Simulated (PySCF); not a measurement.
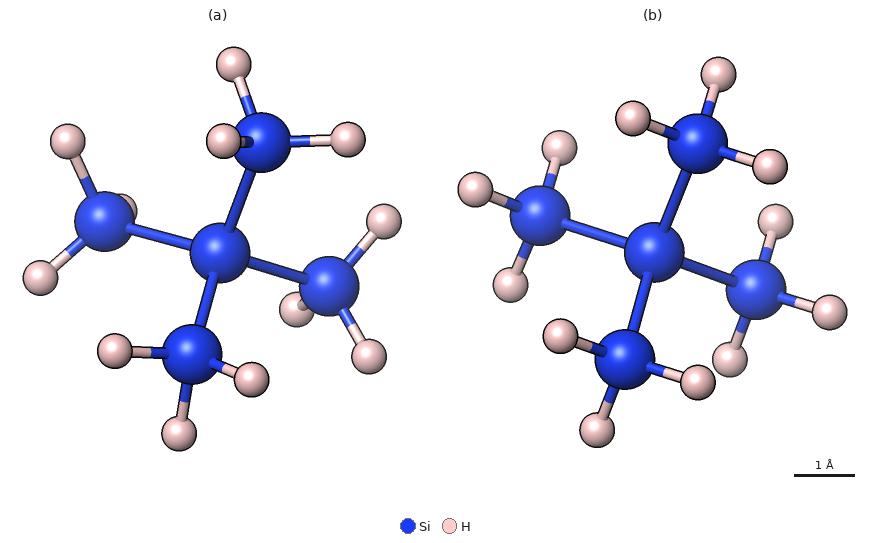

The structure of Si₅H₁₂ before (left) and after (right) a relaxation, at one scale.

Style: ball-and-stick. Shown face on.

The start comes from GFN2-xTB. Its atoms were then displaced at random by about 0.03 Å.

Computed with PBE0-D3(BJ)/def2-SVP geometry optimisation, gas phase (PySCF). 

Question: Summarise the run.

Answer: The largest move after the best rigid fit is that of an H atom, 1.18 Å. By element the largest moves are H 1.18 Å, Si 0.18 Å. Near-neighbour distances that change, for instance: Si–Si 2.249 → 2.342 Å, H–Si 1.418 → 1.496 Å, H–Si 1.561 → 1.496 Å, H–Si 1.440 → 1.496 Å. Bond angles that change, for instance: H–Si–H 98.7° → 108.9°, Si–Si–H 118.9° → 109.9°, Si–Si–H 118.3° → 110.1°. Among other motions, groups turn about Si–Si by about 50°, Si–Si by about 40°, Si–Si by about 35°. The energy falls by 0.665 eV in 18 geometry steps.

Time and hardware: the PBE0-D3(BJ)/def2-SVP geometry optimisation behind this (17 atoms in its input) needed 4.1 min (wall time) on one thread of Intel Xeon Platinum 8259CL, with a peak memory of 0.62 GiB. The host was shared with other jobs.
